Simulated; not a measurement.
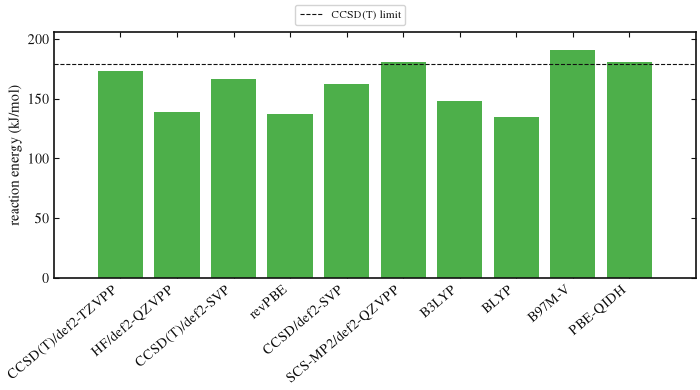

Electronic reaction energy of Al₂Si₂H₈O ([AlH2][SiH2][O][AlH][SiH3]) + C₂H₅Al ([CH2]1[CH2][AlH]1) → C₂H₈Al₂Si ([SiH3][AlH][Al]1[CH2][CH2]1) + AlSiH₅O (O[SiH2][AlH2]) (SMILES in brackets) at several levels (functionals in def2-TZVPP unless a basis is named), isolated molecules at PBE0-D4 triple-zeta geometries, minima by their frequencies, no zero-point or thermal terms. The line is frozen-core CCSD(T) at the basis limit (MP2 extrapolated from triple and quadruple zeta, plus CCSD(T) less MP2 in a smaller set). PBE-QIDH holds a correlation term that converges slowly with the basis, so part of the distance to the limit is basis error. No dispersion term is added to revPBE, B3LYP, BLYP and PBE-QIDH. The distance of CCSD(T)/def2-TZVPP, CCSD(T)/def2-SVP, CCSD/def2-SVP and SCS-MP2/def2-QZVPP to the limit includes basis error. The limit lies 5.8 kJ/mol from CCSD(T)/def2-TZVPP, so the line itself is uncertain by a part of that.

Q: What range do the values span, the line included?

A: From 134.4 kJ/mol (BLYP) to 190.4 kJ/mol (B97M-V).

Q: Give the values.

A:
```
             level  kJ/mol  less CCSD(T) limit
CCSD(T)/def2-TZVPP   172.9                −5.8
     HF/def2-QZVPP   139.2               −39.5
  CCSD(T)/def2-SVP   166.2               −12.5
            revPBE   137.1               −41.6
     CCSD/def2-SVP   162.5               −16.2
SCS-MP2/def2-QZVPP   180.8                 2.1
             B3LYP   147.7               −31.0
              BLYP   134.4               −44.3
            B97M-V   190.4                11.7
          PBE-QIDH   181.0                 2.3
     CCSD(T) limit   178.7                 0.0
```

Known limits of this run: one conformer of each flexible molecule.
